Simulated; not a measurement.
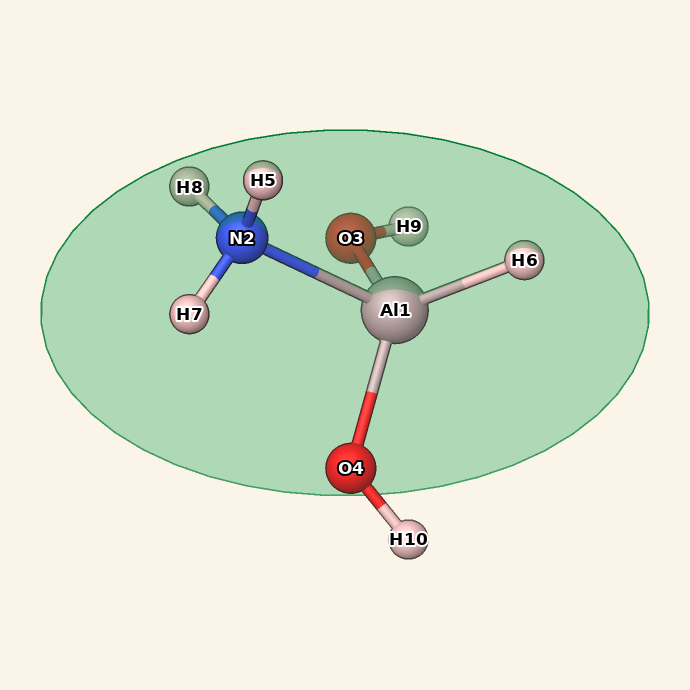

A disc through the centre of mass is drawn in. Depth is shown by fading: the farther an atom, the more it takes the colour of the background. The computed geometry is a stationary point of PBE0-D4/def2-TZVP, a saddle point of order 1.

Is the plane of the disc a mirror plane of the structure?

Yes. The reflection leaves Al1, N2, H5, H6 in place and moves O3 ↔ O4; H7 ↔ H8; H9 ↔ H10. The point group is Cs.

The PBE0-D4/def2-TZVP run behind this (10 atoms in its input) needed 56 s (wall time) on 4 threads of Intel Xeon at 2.5 GHz. The host was shared, and the program was a development build.
